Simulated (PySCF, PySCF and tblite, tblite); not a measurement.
# C7H8FN: conformers and averaged spectra, part 2 of 3

PySCF and tblite. Atoms count from 0. The steps go on from the part before.

## (4) Shieldings, conformer 1: PBE0/pcSseg-1

Job settings and geometry (Å):

```
{"job": {"xc": "PBE0", "basis": "pcSseg-1", "kind": "nmr", "pop": true}, "charge": 0, "multiplicity": 1}
N      2.630732    -0.104255     0.622696
C      1.840772    -0.085439    -0.600360
C      0.350805    -0.037646    -0.353675
C     -0.442337    -1.175803    -0.423921
C     -1.794868    -1.125604    -0.133816
C     -2.384347     0.070674     0.237916
C     -1.618375     1.220364     0.322034
C     -0.270520     1.145768     0.029066
F      0.471965     2.274836     0.121364
H      2.343590    -0.876886     1.215193
H      2.490317     0.755856     1.142455
H      2.150982     0.790622    -1.176255
H      2.088631    -0.984439    -1.171065
H      0.012741    -2.111492    -0.715130
H     -2.390502    -2.023479    -0.198569
H     -3.438961     0.111607     0.462971
H     -2.047622     2.167344     0.609187
```

The log of the run:

```text
coarse grid: 14712 points
cycle   1  E = -425.4960804029  dE =  1.506e+00  |g| = 5.623e-01  |ddm| = 3.990e+00
cycle   2  E = -425.4612604726  dE =  3.482e-02  |g| = 7.221e-01  |ddm| = 1.168e+00
cycle   3  E = -425.5598951274  dE = -9.863e-02  |g| = 1.026e-01  |ddm| = 6.564e-01
cycle   4  E = -425.5622162672  dE = -2.321e-03  |g| = 4.410e-02  |ddm| = 1.514e-01
cycle   5  E = -425.5627062147  dE = -4.899e-04  |g| = 1.225e-02  |ddm| = 5.337e-02
cycle   6  E = -425.5627396187  dE = -3.340e-05  |g| = 3.588e-03  |ddm| = 1.498e-02
cycle   7  E = -425.5627426891  dE = -3.070e-06  |g| = 7.814e-04  |ddm| = 4.074e-03
final grid: 144032 points
cycle   8  E = -425.6198002460  dE = -4.366e-05  |g| = 9.209e-03  |ddm| = 4.711e-02
cycle   9  E = -425.6197909444  dE =  9.302e-06  |g| = 1.198e-02  |ddm| = 2.084e-02
cycle  10  E = -425.6198196789  dE = -2.873e-05  |g| = 1.421e-03  |ddm| = 1.193e-02
cycle  11  E = -425.6198200196  dE = -3.407e-07  |g| = 2.073e-04  |ddm| = 1.522e-03
cycle  12  E = -425.6198200257  dE = -6.096e-09  |g| = 7.453e-05  |ddm| = 2.300e-04
cycle  13  E = -425.6198200269  dE = -1.121e-09  |g| = 3.035e-05  |ddm| = 9.683e-05
cycle  14  E = -425.6198200271  dE = -2.141e-10  |g| = 8.019e-06  |ddm| = 3.415e-05
converged SCF energy = -425.6198200271

GIAO shielding tensors (ppm)
atom      isotropic    diamagn.    paramagn.     s11        s22        s33       span
  0 N      213.910     318.029    -104.118    196.207    210.808    234.716     38.509
  1 C      138.806     240.229    -101.422    115.863    143.376    157.180     41.317
  2 C       46.503     265.277    -218.774    -20.437     -6.023    165.970    186.407
  3 C       52.252     252.261    -200.008    -48.356     44.224    160.888    209.244
  4 C       57.265     254.038    -196.772    -50.249     43.594    178.451    228.701
  5 C       53.201     255.099    -201.898    -53.467     38.103    174.966    228.433
  6 C       65.042     256.861    -191.819    -21.876     49.250    167.752    189.628
  7 C       15.735     248.904    -233.169    -65.947     32.685     80.466    146.413
  8 F      299.047     477.927    -178.880    221.125    292.871    383.144    162.019
  9 H       31.159      32.431      -1.272     25.101     29.836     38.541     13.439
 10 H       30.491      32.383      -1.892     23.215     29.891     38.368     15.153
 11 H       27.254      28.819      -1.565     23.885     26.639     31.236      7.351
 12 H       28.190      29.454      -1.264     23.048     28.077     33.445     10.396
 13 H       24.261      33.132      -8.871     20.712     23.655     28.415      7.703
 14 H       24.351      30.576      -6.225     20.984     25.150     26.920      5.936
 15 H       24.193      29.975      -5.782     20.846     25.099     26.634      5.788
 16 H       24.344      30.542      -6.198     20.842     24.597     27.594      6.752
```

Run time: 26 s. Hardware: 1 thread of Intel Xeon 6975P-C, shared host; peak memory 0.91 GiB.

Key values: HOMO -6.74 eV, LUMO -0.49 eV; dipole 2.14 D.

Orbitals, density, ELF and potential are computed afterwards from the orbital file.

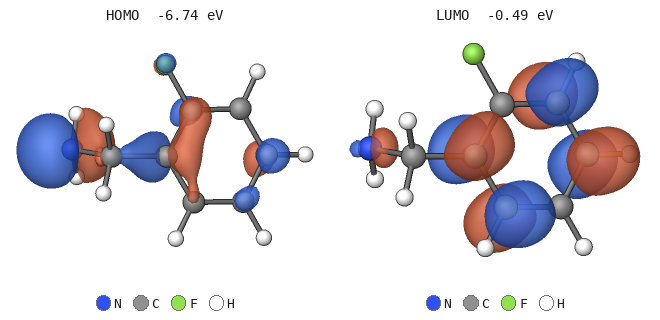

PBE0/pcSseg-1 orbitals near the gap, drawn at the value that encloses 70 % of each; the two colours are the two signs.

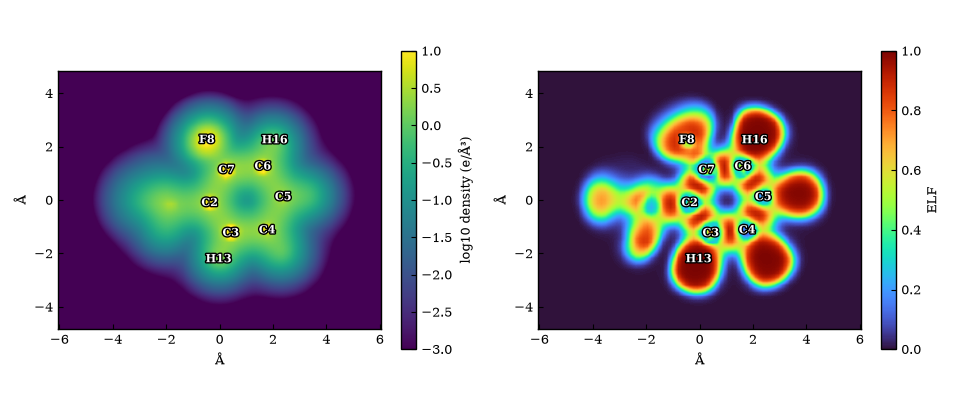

Density (left) and ELF (right) in a plane through or near 9 of the atoms.

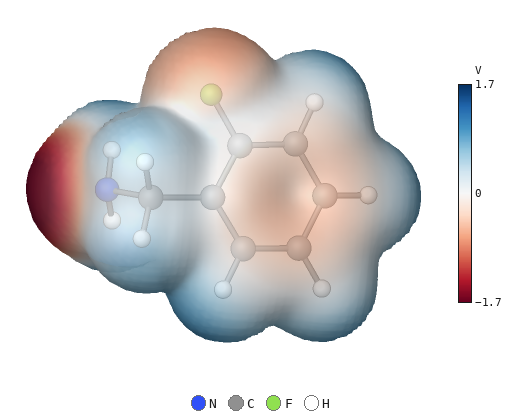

The potential that a unit positive charge feels on the 0.002 e/bohr³ surface, from -1.70 V near N0 to 1.14 V near H9.

## (5) Shieldings, conformer 2: PBE0/pcSseg-1

Job settings and geometry (Å):

```
{"job": {"xc": "PBE0", "basis": "pcSseg-1", "kind": "nmr", "pop": false}, "charge": 0, "multiplicity": 1}
N      2.501782    -0.837929     0.190580
C      1.766774     0.402832     0.381977
C      0.294831     0.201103     0.137097
C     -0.303407    -1.043758     0.279455
C     -1.658893    -1.211706     0.057364
C     -2.445853    -0.133955    -0.311982
C     -1.874899     1.118302    -0.457606
C     -0.520219     1.264083    -0.229915
F      0.028377     2.495315    -0.375411
H      2.441850    -1.132321    -0.779053
H      3.480770    -0.700666     0.414348
H      1.906527     0.711126     1.425245
H      2.123703     1.230154    -0.254217
H      0.318705    -1.876091     0.568261
H     -2.103621    -2.188388     0.174531
H     -3.502937    -0.263860    -0.486843
H     -2.460487     1.977788    -0.743740
```

The log of the run:

```text
coarse grid: 14712 points
cycle   1  E = -425.4959580417  dE =  1.514e+00  |g| = 5.633e-01  |ddm| = 4.029e+00
cycle   2  E = -425.4575983724  dE =  3.836e-02  |g| = 7.307e-01  |ddm| = 1.191e+00
cycle   3  E = -425.5599815768  dE = -1.024e-01  |g| = 1.029e-01  |ddm| = 6.974e-01
cycle   4  E = -425.5623481380  dE = -2.367e-03  |g| = 4.494e-02  |ddm| = 1.562e-01
cycle   5  E = -425.5628674499  dE = -5.193e-04  |g| = 1.140e-02  |ddm| = 5.472e-02
cycle   6  E = -425.5628959954  dE = -2.855e-05  |g| = 3.380e-03  |ddm| = 1.400e-02
cycle   7  E = -425.5628986857  dE = -2.690e-06  |g| = 6.885e-04  |ddm| = 3.796e-03
final grid: 144032 points
cycle   8  E = -425.6197395467  dE = -3.974e-05  |g| = 8.989e-03  |ddm| = 5.143e-02
cycle   9  E = -425.6197306549  dE =  8.892e-06  |g| = 1.161e-02  |ddm| = 2.080e-02
cycle  10  E = -425.6197583897  dE = -2.773e-05  |g| = 1.431e-03  |ddm| = 1.194e-02
cycle  11  E = -425.6197587312  dE = -3.415e-07  |g| = 1.995e-04  |ddm| = 1.618e-03
cycle  12  E = -425.6197587369  dE = -5.682e-09  |g| = 6.716e-05  |ddm| = 2.275e-04
cycle  13  E = -425.6197587377  dE = -8.216e-10  |g| = 2.967e-05  |ddm| = 9.349e-05
converged SCF energy = -425.6197587377

GIAO shielding tensors (ppm)
atom      isotropic    diamagn.    paramagn.     s11        s22        s33       span
  0 N      233.288     313.161     -79.872    193.407    242.387    264.071     70.665
  1 C      144.061     241.116     -97.055    131.619    136.809    163.755     32.136
  2 C       51.471     263.252    -211.781    -20.736     14.002    161.146    181.882
  3 C       52.968     250.084    -197.116    -53.673     29.959    182.620    236.293
  4 C       57.548     254.022    -196.474    -51.238     44.841    179.041    230.279
  5 C       53.640     254.972    -201.332    -52.518     38.610    174.827    227.345
  6 C       66.597     256.885    -190.288    -19.639     51.796    167.635    187.274
  7 C       16.900     247.348    -230.449    -65.875     35.403     81.172    147.047
  8 F      296.481     477.342    -180.861    215.721    287.578    386.143    170.422
  9 H       31.390      31.330       0.060     25.011     29.699     39.458     14.447
 10 H       30.540      28.163       2.377     22.930     27.452     41.238     18.309
 11 H       27.735      28.298      -0.563     23.063     27.469     32.673      9.610
 12 H       26.995      29.919      -2.924     19.632     28.053     33.299     13.667
 13 H       23.125      32.352      -9.227     18.272     21.927     29.176     10.904
 14 H       24.229      30.609      -6.380     20.696     25.002     26.989      6.293
 15 H       24.202      29.763      -5.561     20.757     25.191     26.659      5.902
 16 H       24.426      29.909      -5.482     20.809     24.919     27.551      6.742
```

It took 19 s on 1 thread of Intel Xeon 6975P-C, shared host; peak memory 0.96 GiB.

In short: HOMO -6.88 eV, LUMO -0.31 eV; dipole 0.99 D.

## (6) Shieldings, conformer 3: PBE0/pcSseg-1

Job settings and geometry (Å):

```
{"job": {"xc": "PBE0", "basis": "pcSseg-1", "kind": "nmr", "pop": false}, "charge": 0, "multiplicity": 1}
N      2.491563     0.569487    -0.468269
C      1.777988    -0.203020     0.541885
C      0.299544    -0.130387     0.266481
C     -0.280568    -0.901525    -0.733030
C     -1.631091    -0.809838    -1.018347
C     -2.434570     0.061412    -0.302460
C     -1.885063     0.838022     0.701538
C     -0.532005     0.733024     0.967314
F     -0.018205     1.490521     1.960149
H      2.331383     0.179620    -1.391201
H      3.488439     0.552846    -0.286013
H      2.081716    -1.265046     0.574026
H      1.996593     0.246338     1.513392
H      0.339549    -1.588334    -1.291518
H     -2.057868    -1.420414    -1.799732
H     -3.488487     0.135940    -0.522728
H     -2.485916     1.523385     1.278603
```

The log of the run:

```text
coarse grid: 14712 points
cycle   1  E = -425.4910458672  dE =  1.517e+00  |g| = 5.652e-01  |ddm| = 4.020e+00
cycle   2  E = -425.4600030403  dE =  3.104e-02  |g| = 7.154e-01  |ddm| = 1.297e+00
cycle   3  E = -425.5563985601  dE = -9.640e-02  |g| = 9.277e-02  |ddm| = 7.172e-01
cycle   4  E = -425.5581134511  dE = -1.715e-03  |g| = 4.508e-02  |ddm| = 1.451e-01
cycle   5  E = -425.5586295300  dE = -5.161e-04  |g| = 1.181e-02  |ddm| = 5.389e-02
cycle   6  E = -425.5586608532  dE = -3.132e-05  |g| = 3.413e-03  |ddm| = 1.446e-02
cycle   7  E = -425.5586636039  dE = -2.751e-06  |g| = 8.085e-04  |ddm| = 3.867e-03
final grid: 144032 points
cycle   8  E = -425.6159140327  dE = -4.044e-05  |g| = 9.228e-03  |ddm| = 4.475e-02
cycle   9  E = -425.6159043840  dE =  9.649e-06  |g| = 1.197e-02  |ddm| = 2.151e-02
cycle  10  E = -425.6159338755  dE = -2.949e-05  |g| = 1.386e-03  |ddm| = 1.233e-02
cycle  11  E = -425.6159341956  dE = -3.201e-07  |g| = 2.117e-04  |ddm| = 1.486e-03
cycle  12  E = -425.6159342018  dE = -6.203e-09  |g| = 7.236e-05  |ddm| = 2.362e-04
cycle  13  E = -425.6159342028  dE = -9.762e-10  |g| = 2.664e-05  |ddm| = 1.047e-04
converged SCF energy = -425.6159342028

GIAO shielding tensors (ppm)
atom      isotropic    diamagn.    paramagn.     s11        s22        s33       span
  0 N      226.416     312.990     -86.574    178.079    232.329    268.840     90.762
  1 C      142.761     241.560     -98.799    126.363    140.764    161.156     34.793
  2 C       50.703     262.484    -211.781    -22.023      6.864    167.269    189.292
  3 C       51.495     252.106    -200.611    -53.056     42.059    165.481    218.537
  4 C       57.950     253.744    -195.794    -50.047     45.348    178.549    228.596
  5 C       52.839     254.920    -202.081    -53.672     37.372    174.818    228.490
  6 C       64.956     256.333    -191.376    -21.813     48.914    167.768    189.582
  7 C       16.307     247.360    -231.053    -66.669     31.936     83.654    150.323
  8 F      293.057     477.386    -184.329    212.248    292.834    374.090    161.842
  9 H       31.493      31.381       0.111     23.698     31.352     39.429     15.731
 10 H       30.839      28.539       2.300     23.190     27.194     42.134     18.944
 11 H       27.613      29.733      -2.120     23.196     26.336     33.305     10.109
 12 H       27.312      29.558      -2.246     22.843     27.357     31.735      8.892
 13 H       24.193      33.012      -8.819     20.506     23.362     28.711      8.205
 14 H       24.319      30.505      -6.186     20.850     25.085     27.021      6.172
 15 H       24.143      29.648      -5.505     20.702     25.103     26.624      5.922
 16 H       24.301      29.815      -5.514     20.651     24.735     27.518      6.867
```

Run time: 20 s. Hardware: 1 thread of Intel Xeon 6975P-C, shared host; peak memory 0.88 GiB.

This run: HOMO -6.85 eV, LUMO -0.46 eV; dipole 2.21 D.

## (7) Couplings, conformer 1: B3LYP/pcJ-1+6-31G*

Job settings and geometry (Å):

```
{"job": {"xc": "B3LYP", "basis": {"default": "6-31G*", "H": "pcJ-1", "F": "pcJ-1"}, "nuclei": ["H", "F", "P", "Si", "B"], "kind": "j"}, "charge": 0, "multiplicity": 1}
N      2.630732    -0.104255     0.622696
C      1.840772    -0.085439    -0.600360
C      0.350805    -0.037646    -0.353675
C     -0.442337    -1.175803    -0.423921
C     -1.794868    -1.125604    -0.133816
C     -2.384347     0.070674     0.237916
C     -1.618375     1.220364     0.322034
C     -0.270520     1.145768     0.029066
F      0.471965     2.274836     0.121364
H      2.343590    -0.876886     1.215193
H      2.490317     0.755856     1.142455
H      2.150982     0.790622    -1.176255
H      2.088631    -0.984439    -1.171065
H      0.012741    -2.111492    -0.715130
H     -2.390502    -2.023479    -0.198569
H     -3.438961     0.111607     0.462971
H     -2.047622     2.167344     0.609187
```

The log of the run:

```text
coarse grid: 14712 points
cycle   1  E = -426.1274922351  dE =  1.439e+00  |g| = 6.284e-01  |ddm| = 3.945e+00
cycle   2  E = -426.0727912535  dE =  5.470e-02  |g| = 8.338e-01  |ddm| = 1.233e+00
cycle   3  E = -426.2081415780  dE = -1.354e-01  |g| = 1.242e-01  |ddm| = 7.257e-01
cycle   4  E = -426.2117767782  dE = -3.635e-03  |g| = 4.842e-02  |ddm| = 1.789e-01
cycle   5  E = -426.2123679467  dE = -5.912e-04  |g| = 1.550e-02  |ddm| = 5.951e-02
cycle   6  E = -426.2124259463  dE = -5.800e-05  |g| = 3.906e-03  |ddm| = 1.804e-02
cycle   7  E = -426.2124295613  dE = -3.615e-06  |g| = 1.070e-03  |ddm| = 4.534e-03
final grid: 144032 points
cycle   8  E = -426.1568783104  dE = -7.163e-05  |g| = 9.254e-03  |ddm| = 3.558e-02
cycle   9  E = -426.1568628104  dE =  1.550e-05  |g| = 1.345e-02  |ddm| = 1.841e-02
cycle  10  E = -426.1568962771  dE = -3.347e-05  |g| = 1.397e-03  |ddm| = 1.121e-02
cycle  11  E = -426.1568966395  dE = -3.624e-07  |g| = 2.306e-04  |ddm| = 1.370e-03
cycle  12  E = -426.1568966460  dE = -6.443e-09  |g| = 1.412e-04  |ddm| = 3.212e-04
cycle  13  E = -426.1568966513  dE = -5.336e-09  |g| = 3.281e-05  |ddm| = 1.671e-04
cycle  14  E = -426.1568966516  dE = -2.665e-10  |g| = 1.204e-05  |ddm| = 3.933e-05
converged SCF energy = -426.1568966516

Indirect spin-spin couplings (Hz)
  i      j    bonds     total        FC       PSO       DSO        SD
  8 F    9 H    5     -0.187    -0.093     0.651    -0.788     0.043
  8 F   11 H    4      2.229     2.138    -0.932     1.211    -0.189
  8 F   12 H    4      0.828     1.717     0.563    -1.311    -0.142
  8 F   13 H    4      6.649     7.321     0.917    -1.448    -0.142
  8 F   14 H    5     -0.771     0.235     0.566    -1.405    -0.167
  8 F   15 H    4      4.661     5.084     1.046    -1.340    -0.130
  8 F   16 H    3     10.476    13.917    -2.614     0.077    -0.904
  9 H   10 H    2     -9.037    -8.929     4.054    -4.162         -
  9 H   11 H    3     15.926    17.019     2.440    -3.532         -
  9 H   12 H    3      2.311     2.426     0.561    -0.677         -
  9 H   13 H    5      0.389     0.140    -0.545     0.794         -
  9 H   14 H    6     -0.167    -0.030     0.231    -0.368         -
  9 H   15 H    7     -0.183     0.068     0.426    -0.677         -
  9 H   16 H    6     -0.295    -0.017     0.571    -0.848         -
 10 H   11 H    3      3.964     3.939     0.236    -0.211         -
 10 H   12 H    3     15.802    16.899     2.420    -3.517         -
 10 H   13 H    5     -0.327     0.056     0.815    -1.198         -
 10 H   14 H    6     -0.373    -0.043     0.625    -0.955         -
 10 H   15 H    7     -0.205     0.068     0.506    -0.779         -
 11 H   12 H    2    -14.244   -13.878     1.582    -1.949         -
 11 H   13 H    4     -0.678    -0.307     0.837    -1.209         -
 11 H   15 H    6     -0.742    -0.362     0.766    -1.146         -
 12 H   13 H    4      0.243    -0.408    -1.314     1.966         -
 12 H   14 H    5     -0.186     0.034     0.492    -0.713         -
 12 H   15 H    6     -0.438    -0.054     0.738    -1.121         -
 12 H   16 H    5      0.189     0.627     0.955    -1.393         -
 13 H   14 H    3      8.409     8.596     0.108    -0.295         -
 13 H   15 H    4      0.830     1.477     1.178    -1.825         -
 13 H   16 H    5     -0.323     0.335     1.190    -1.849         -
 14 H   15 H    3      8.445     8.673     0.203    -0.430         -
 14 H   16 H    4      0.253     0.917     1.185    -1.849         -
 15 H   16 H    3      9.278     9.498     0.172    -0.392         -
```

It took 31 s on 1 thread of Intel Xeon 6975P-C, shared host; peak memory 0.97 GiB.

In short: HOMO -6.20 eV, LUMO -0.29 eV; dipole 2.24 D.

(Part 2 of 3 ends here.)
